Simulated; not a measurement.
# The pair H₃O···H₂, charge +1: a pair, distance and slip

How does the energy of the pair H₃O···H₂, charge +1 change over two coordinates at once? A grid of runs gives the map.

Program: an electronic-structure code. Level of theory: RKS B3LYP-D4/def2-TZVPD. These are calculated values, not measurements.

### Step 1. Starting geometry

6 atoms, charge 1, spin multiplicity 1.

Atoms are counted from 1 here; the program's logs count them from 0.

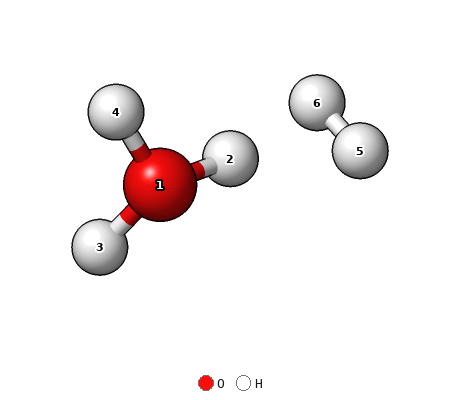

As it starts; oxygen red, hydrogen white; atoms are numbered from 1 in the order of the file.

Geometry (Å):

```xyz
6
charge 1, multiplicity 1
O    -0.1319    0.1467   -0.8562
H    -0.0292    0.0661    0.1629
H    -0.6529   -0.5888   -1.2586
H     0.7217    0.2948   -1.3291
H    -0.2428    0.3009    1.6629
H     0.3353   -0.2197    1.6182
```

This geometry comes from a loose relaxation at PBE in a small basis, which is not shown.

### Step 2. Geometry optimisation

File input.yaml:

```yaml
crystal:
  periodic: [false, false, false]
  atoms:
    - { symbol: O, position_ang: [-0.13194, 0.146683, -0.85621] }
    - { symbol: H, position_ang: [-0.029188, 0.066147, 0.162926] }
    - { symbol: H, position_ang: [-0.652946, -0.5888, -1.258552] }
    - { symbol: H, position_ang: [0.721677, 0.294828, -1.329129] }
    - { symbol: H, position_ang: [-0.242827, 0.300872, 1.662895] }
    - { symbol: H, position_ang: [0.335324, -0.219731, 1.61817] }
total_charge: 1
basis:
  gaussian: { orbitals: def2-TZVPD }
hamiltonian:
  xc: { name: B3LYP }
  dispersion: d4
output:
  forces: true
relax:
  f_tol: 0.003
  max_steps: 120
```

Started as:

```bash
$ dft run input.yaml --threads 1 --pin off --max-ram 2560MiB --backend cpu --events-out ev --progress --plain --runs-dir out
```

Standard output, shortened:

```text
Warning: RAYON_NUM_THREADS=1 ignored (pool sized by the plan → 1); use --threads N
[...]
Functional definition: B3LYP
[...]
439 factors; their error is unknown
[...]
mean field -2120.48916144 eV, -77.9265393637 hartree, gradient 9.0e-6 eV, S^2 0.000000; 0 other end points of the search recorded, 0 dependent functions left out
[...]
reference -2120.48934578 eV, -77.9265461380 hartree; 6, 6 occupied and 79, 79 virtual orbitals, 439 factors
relax step   1: F+E_penalty+E_count = -2120.51287602 eV  Δ(F+E_penalty+E_count) = +0.000e0 eV  max|allowed force component| = 5.454e-1 eV/Å  Δτ_max = 0.0000 Å  (26 SCF iters, accepted)
[...]
relax step   4: F+E_penalty+E_count = -2120.52893245 eV  Δ(F+E_penalty+E_count) = -2.471e-3 eV  max|allowed force component| = 1.752e-1 eV/Å  Δτ_max = 0.0505 Å  (29 SCF iters, accepted)
[...]
relax step   7: F+E_penalty+E_count = -2120.53240514 eV  Δ(F+E_penalty+E_count) = -8.219e-6 eV  max|allowed force component| = 1.208e-3 eV/Å  Δτ_max = 0.0038 Å  (30 SCF iters, accepted)
[...]
relax step  10: F+E_penalty+E_count = -2120.53241028 eV  Δ(F+E_penalty+E_count) = -1.155e-6 eV  max|allowed force component| = 4.333e-3 eV/Å  Δτ_max = 0.0045 Å  (30 SCF iters, accepted)
[...]
relax step  11: F+E_penalty+E_count = -2120.53241070 eV  Δ(F+E_penalty+E_count) = -4.206e-7 eV  max|allowed force component| = 5.267e-3 eV/Å  Δτ_max = 0.0011 Å  (29 SCF iters, accepted)
[...]
relax step  12: F+E_penalty+E_count = -2120.53241211 eV  Δ(F+E_penalty+E_count) = -1.409e-6 eV  max|allowed force component| = 1.861e-4 eV/Å  Δτ_max = 0.0005 Å  (30 SCF iters, accepted)
439 factors; their error is unknown
[...]
mean field -2120.50908960 eV, -77.9272717100 hartree, gradient 1.4e-5 eV, S^2 0.000000; 1 other end points of the search recorded, 0 dependent functions left out
[...]
reference -2120.50927342 eV, -77.9272784654 hartree; 6, 6 occupied and 79, 79 virtual orbitals, 439 factors
Total energy: -2120.53259593 eV, -77.9281355520 hartree
Atom 0 at    -0.141545     0.140541    -0.872882 Å, force    -0.000001     0.000003     0.000118 eV/Å
Atom 1 at    -0.038558     0.063176     0.126801 Å, force     0.000011     0.000035    -0.000081 eV/Å
Atom 2 at    -0.623391    -0.613619    -1.271326 Å, force     0.000097     0.000047    -0.000186 eV/Å
Atom 3 at     0.702000     0.325972    -1.335205 Å, force    -0.000139    -0.000115     0.000025 eV/Å
Atom 4 at    -0.166636     0.350157     1.693054 Å, force    -0.000003     0.000025     0.000076 eV/Å
Atom 5 at     0.268230    -0.266228     1.659659 Å, force     0.000036     0.000006     0.000048 eV/Å
Dipole moment:     0.151478    -0.221601    -0.116832 e Å
```

Run time: 14 s. Hardware: 1 thread of Arm Neoverse V2, shared host; peak memory 0.11 GiB.

The steps of the relaxation: (the energy doesn't fall at every step)

| step | energy from step 1 (eV) | largest force component (eV/Å) |
| --- | --- | --- |
| 1 | 0.0000 | 0.5454 |
| 2 | 0.0137 | 0.7204 |
| 3 | -0.0136 | 0.3573 |
| 4 | -0.0161 | 0.1752 |
| 5 | -0.0195 | 0.0252 |
| 6 | -0.0195 | 0.0040 |
| 7 | -0.0195 | 0.0012 |
| 8 | -0.0195 | 0.0105 |
| 9 | -0.0195 | 0.0026 |
| 10 | -0.0195 | 0.0043 |
| 11 | -0.0195 | 0.0053 |
| 12 | -0.0195 | 0.0002 |

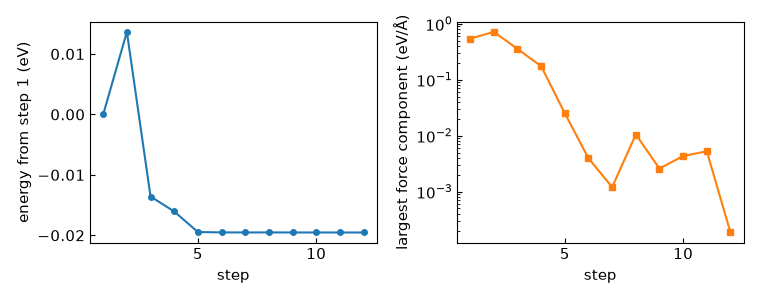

Energy and largest force along the relaxation.

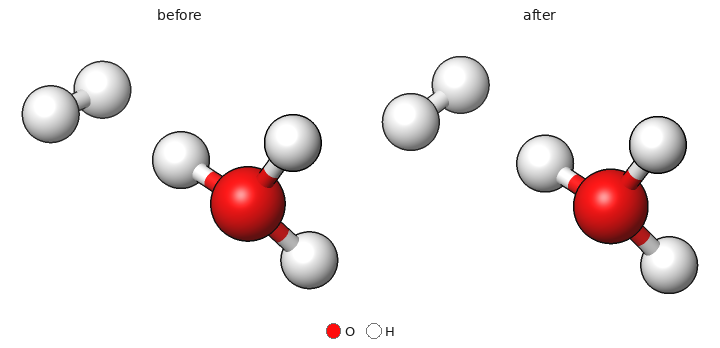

Before and after, at one scale.

Distances of close pairs at the start and the end, largest changes first:

```csv
bond,before (Å),after (Å),change (Å)
H5–H6,0.779,0.755,-0.024
O1–H2,1.027,1.008,-0.020
O1–H3,0.987,0.980,-0.007
O1–H4,0.987,0.980,-0.007
```

### Step 3. Reference: H₃O+ by itself, as typed

File input.yaml:

```yaml
crystal:
  periodic: [false, false, false]
  atoms:
    - { symbol: O, position_ang: [-0.141545, 0.140541, -0.872882] }
    - { symbol: H, position_ang: [-0.038558, 0.063176, 0.126801] }
    - { symbol: H, position_ang: [-0.623391, -0.613619, -1.271326] }
    - { symbol: H, position_ang: [0.702, 0.325972, -1.335205] }
total_charge: 1
basis:
  gaussian: { orbitals: def2-TZVPD }
hamiltonian:
  xc: { name: B3LYP }
  dispersion: d4
output:
  forces: true
```

Started as:

```bash
$ dft run input.yaml --threads 1 --pin off --max-ram 2560MiB --backend cpu --events-out ev --progress --plain --runs-dir out
```

Standard output, shortened:

```text
Warning: RAYON_NUM_THREADS=1 ignored (pool sized by the plan → 1); use --threads N
[...]
Functional definition: B3LYP
[...]
337 factors; their error is unknown
[...]
mean field -2088.13813290 eV, -76.7376609933 hartree, gradient 1.8e-5 eV, S^2 0.000000; 0 other end points of the search recorded, 0 dependent functions left out
[...]
reference -2088.13826858 eV, -76.7376659793 hartree; 5, 5 occupied and 62, 62 virtual orbitals, 337 factors
Total energy: -2088.14690479 eV, -76.7379833541 hartree
Atom 0 at    -0.141545     0.140541    -0.872882 Å, force     0.039254     0.015118     1.041033 eV/Å
Atom 1 at    -0.038558     0.063176     0.126801 Å, force    -0.084312     0.045569    -1.084407 eV/Å
Atom 2 at    -0.623391    -0.613619    -1.271326 Å, force    -0.074251    -0.098946     0.026232 eV/Å
Atom 3 at     0.702000     0.325972    -1.335205 Å, force     0.119308     0.038259     0.017142 eV/Å
Dipole moment:     0.166816    -0.231571     0.055212 e Å
```

It took 0.68 s on 1 thread of Arm Neoverse V2, shared host; peak memory 0.085 GiB.

### Step 4. Reference: H2 by itself, as typed

File input.yaml:

```yaml
crystal:
  periodic: [false, false, false]
  atoms:
    - { symbol: H, position_ang: [-0.166636, 0.350157, 1.693054] }
    - { symbol: H, position_ang: [0.26823, -0.266228, 1.659659] }
basis:
  gaussian: { orbitals: def2-TZVPD }
hamiltonian:
  xc: { name: B3LYP }
  dispersion: d4
output:
  forces: true
```

Started as:

```bash
$ dft run input.yaml --threads 1 --pin off --max-ram 2560MiB --backend cpu --events-out ev --progress --plain --runs-dir out
```

Standard output, shortened:

```text
Warning: RAYON_NUM_THREADS=1 ignored (pool sized by the plan → 1); use --threads N
[...]
Functional definition: B3LYP
[...]
102 factors; their error is unknown
[...]
mean field -32.09858050 eV, -1.1796010760 hartree, gradient 2.3e-6 eV, S^2 0.000000; 0 other end points of the search recorded, 0 dependent functions left out
[...]
reference -32.09871094 eV, -1.1796058698 hartree; 1, 1 occupied and 17, 17 virtual orbitals, 102 factors
Total energy: -32.10186895 eV, -1.1797219245 hartree
Atom 0 at    -0.166636     0.350157     1.693054 Å, force     0.223519    -0.316819    -0.017165 eV/Å
Atom 1 at     0.268230    -0.266228     1.659659 Å, force    -0.223519     0.316819     0.017165 eV/Å
Dipole moment:     0.000000    -0.000000    -0.000000 e Å
```

Run time: 0.11 s. Hardware: 1 thread of Arm Neoverse V2, shared host; peak memory 0.059 GiB.

### Step 5. The grid

- separation of H2 and H5 along their line in the relaxed pair: 15 values from 1.342 to 2.742 Å
- sideways slip of H5, H6: 15 values from −3.00 to 3.00 Å

Nothing else is relaxed (both partners rigid). Energies count from the ion and the molecule far apart, frozen as in the relaxed pair, each in its own basis (no counterpoise correction). Points are written as (first, second).

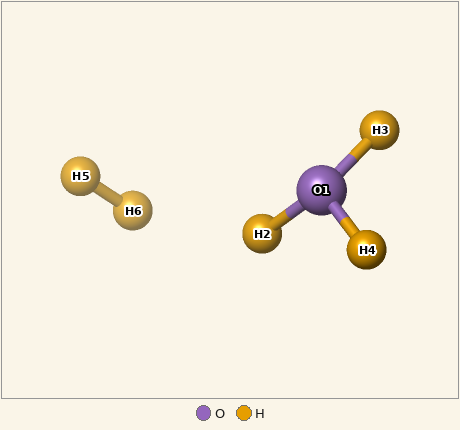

The geometry at (2.470 Å, −1.71 Å).

Below, 3 of the grid's runs; all are launched alike.

### Step 6. Grid point (2.470 Å, −1.71 Å)

File input.yaml:

```yaml
crystal:
  periodic: [false, false, false]
  atoms:
    - { symbol: O, position_ang: [-0.141545, 0.140541, -0.872882] }
    - { symbol: H, position_ang: [-0.038558, 0.063176, 0.126801] }
    - { symbol: H, position_ang: [-0.623391, -0.613619, -1.271326] }
    - { symbol: H, position_ang: [0.702, 0.325972, -1.335205] }
    - { symbol: H, position_ang: [-1.633798, -0.483595, 2.615766] }
    - { symbol: H, position_ang: [-1.198933, -1.09998, 2.582371] }
total_charge: 1
basis:
  gaussian: { orbitals: def2-TZVPD }
hamiltonian:
  xc: { name: B3LYP }
  dispersion: d4
output:
  forces: true
```

Started as:

```bash
$ dft run input.yaml --threads 1 --pin off --max-ram 2560MiB --backend cpu --events-out ev --progress --plain --runs-dir out
```

Standard output, shortened:

```text
Warning: RAYON_NUM_THREADS=1 ignored (pool sized by the plan → 1); use --threads N
[...]
Functional definition: B3LYP
[...]
439 factors; their error is unknown
[...]
mean field -2120.29424554 eV, -77.9193763365 hartree, gradient 1.4e-5 eV, S^2 0.000000; 0 other end points of the search recorded, 0 dependent functions left out
[...]
reference -2120.29444515 eV, -77.9193836719 hartree; 6, 6 occupied and 79, 79 virtual orbitals, 439 factors
Total energy: -2120.31024741 eV, -77.9199643943 hartree
Atom 0 at    -0.141545     0.140541    -0.872882 Å, force     0.051899     0.020138     1.009835 eV/Å
Atom 1 at    -0.038558     0.063176     0.126801 Å, force    -0.120777     0.023367    -1.010005 eV/Å
Atom 2 at    -0.623391    -0.613619    -1.271326 Å, force    -0.071940    -0.093889     0.040572 eV/Å
Atom 3 at     0.702000     0.325972    -1.335205 Å, force     0.106964     0.033788     0.020858 eV/Å
Atom 4 at    -1.633798    -0.483595     2.615766 Å, force     0.183545    -0.220694    -0.052370 eV/Å
Atom 5 at    -1.198933    -1.099980     2.582371 Å, force    -0.149691     0.237290    -0.008890 eV/Å
Dipole moment:     0.340224    -0.109449    -0.417591 e Å
```

Wall time 1 s (1 thread of Arm Neoverse V2, shared host); peak memory 0.1 GiB.

That is −1.42 kcal/mol from the zero.

### Step 7. Point (1.584 Å, 0.00 Å)

input.yaml, as its differences from that of step 6:

```diff
@@ -7,4 +7,4 @@
     - { symbol: H, position_ang: [0.702, 0.325972, -1.335205] }
-    - { symbol: H, position_ang: [-1.633798, -0.483595, 2.615766] }
-    - { symbol: H, position_ang: [-1.198933, -1.09998, 2.582371] }
+    - { symbol: H, position_ang: [-0.165556, 0.347737, 1.679848] }
+    - { symbol: H, position_ang: [0.26931, -0.268647, 1.646453] }
 total_charge: 1
```

Started as:

```bash
$ dft run input.yaml --threads 1 --pin off --max-ram 2560MiB --backend cpu --events-out ev --progress --plain --runs-dir out
```

Standard output, shortened:

```text
Warning: RAYON_NUM_THREADS=1 ignored (pool sized by the plan → 1); use --threads N
[...]
Functional definition: B3LYP
[...]
439 factors; their error is unknown
[...]
mean field -2120.50886980 eV, -77.9272636328 hartree, gradient 2.4e-5 eV, S^2 0.000000; 0 other end points of the search recorded, 0 dependent functions left out
[...]
reference -2120.50905334 eV, -77.9272703775 hartree; 6, 6 occupied and 79, 79 virtual orbitals, 439 factors
Total energy: -2120.53244715 eV, -77.9281300842 hartree
Atom 0 at    -0.141545     0.140541    -0.872882 Å, force    -0.002041     0.000438    -0.035577 eV/Å
Atom 1 at    -0.038558     0.063176     0.126801 Å, force     0.002917    -0.002937     0.016517 eV/Å
Atom 2 at    -0.623391    -0.613619    -1.271326 Å, force     0.001590     0.002459    -0.001946 eV/Å
Atom 3 at     0.702000     0.325972    -1.335205 Å, force    -0.003002    -0.000803    -0.001525 eV/Å
Atom 4 at    -0.165556     0.347737     1.679848 Å, force    -0.000346     0.001370     0.012875 eV/Å
Atom 5 at     0.269310    -0.268647     1.646453 Å, force     0.000883    -0.000527     0.009655 eV/Å
Dipole moment:     0.151689    -0.221605    -0.112501 e Å
```

It took 1 s on 1 thread of Arm Neoverse V2, shared host; peak memory 0.1 GiB.

Energy on the map's scale: −6.54 kcal/mol.

### Step 8. Grid point (1.584 Å, 1.71 Å)

input.yaml, as its differences from that of step 7:

```diff
@@ -7,4 +7,4 @@
     - { symbol: H, position_ang: [0.702, 0.325972, -1.335205] }
-    - { symbol: H, position_ang: [-0.165556, 0.347737, 1.679848] }
-    - { symbol: H, position_ang: [0.26931, -0.268647, 1.646453] }
+    - { symbol: H, position_ang: [1.231651, 1.338237, 1.612615] }
+    - { symbol: H, position_ang: [1.666516, 0.721852, 1.57922] }
 total_charge: 1
```

Started as:

```bash
$ dft run input.yaml --threads 1 --pin off --max-ram 2560MiB --backend cpu --events-out ev --progress --plain --runs-dir out
```

Standard output, shortened:

```text
Warning: RAYON_NUM_THREADS=1 ignored (pool sized by the plan → 1); use --threads N
[...]
Functional definition: B3LYP
[...]
439 factors; their error is unknown
[...]
mean field -2120.35979826 eV, -77.9217853546 hartree, gradient 1.8e-5 eV, S^2 0.000000; 0 other end points of the search recorded, 0 dependent functions left out
[...]
reference -2120.35998464 eV, -77.9217922038 hartree; 6, 6 occupied and 79, 79 virtual orbitals, 439 factors
Total energy: -2120.38018298 eV, -77.9225344792 hartree
Atom 0 at    -0.141545     0.140541    -0.872882 Å, force    -0.035874    -0.044130     0.908565 eV/Å
Atom 1 at    -0.038558     0.063176     0.126801 Å, force     0.070089     0.135733    -0.916883 eV/Å
Atom 2 at    -0.623391    -0.613619    -1.271326 Å, force    -0.056867    -0.067927     0.019228 eV/Å
Atom 3 at     0.702000     0.325972    -1.335205 Å, force     0.107253     0.036093     0.063268 eV/Å
Atom 4 at     1.231651     1.338237     1.612615 Å, force     0.066540    -0.184189    -0.051405 eV/Å
Atom 5 at     1.666516     0.721852     1.579220 Å, force    -0.151141     0.124421    -0.022774 eV/Å
Dipole moment:    -0.014173    -0.333670    -0.240940 e Å
```

Wall time 1 s (1 thread of Arm Neoverse V2, shared host); peak memory 0.1 GiB.

On the map this point reads −3.03 kcal/mol.

(Continued in part 2 of 2.)
